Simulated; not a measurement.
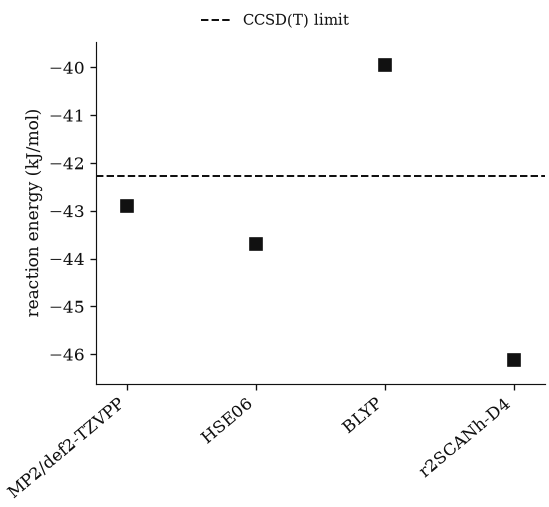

Electronic reaction energy of CH₇BGe (B[CH2][GeH3]) + CH₅AlS ([CH3][AlH][SH]) → CH₇AlGeS ([CH3][AlH][S][GeH3]) + CH₅B (BC) (SMILES in brackets) at several levels (functionals in def2-TZVPP unless a basis is named), isolated molecules at PBE0-D4 triple-zeta geometries, minima by their frequencies, no zero-point or thermal terms. The line is frozen-core CCSD(T) at the basis limit (MP2 extrapolated from triple and quadruple zeta, plus CCSD(T) less MP2 in a smaller set). No dispersion term is added to HSE06 and BLYP. The distance of MP2/def2-TZVPP to the limit includes basis error.

Q: Which level comes closest to the line (CCSD(T) limit), and which misses most?

A: Closest MP2/def2-TZVPP (−42.9 kJ/mol), against −42.3 kJ/mol; farthest r2SCANh-D4 (−46.1 kJ/mol).

Q: What range do the values span, the line included?

A: From −46.1 kJ/mol (r2SCANh-D4) to −40.0 kJ/mol (BLYP).

Note: no scalar relativity up to krypton; outer-core shells are correlated without core-valence functions, which makes the correlated values less sure; one conformer of each flexible molecule.
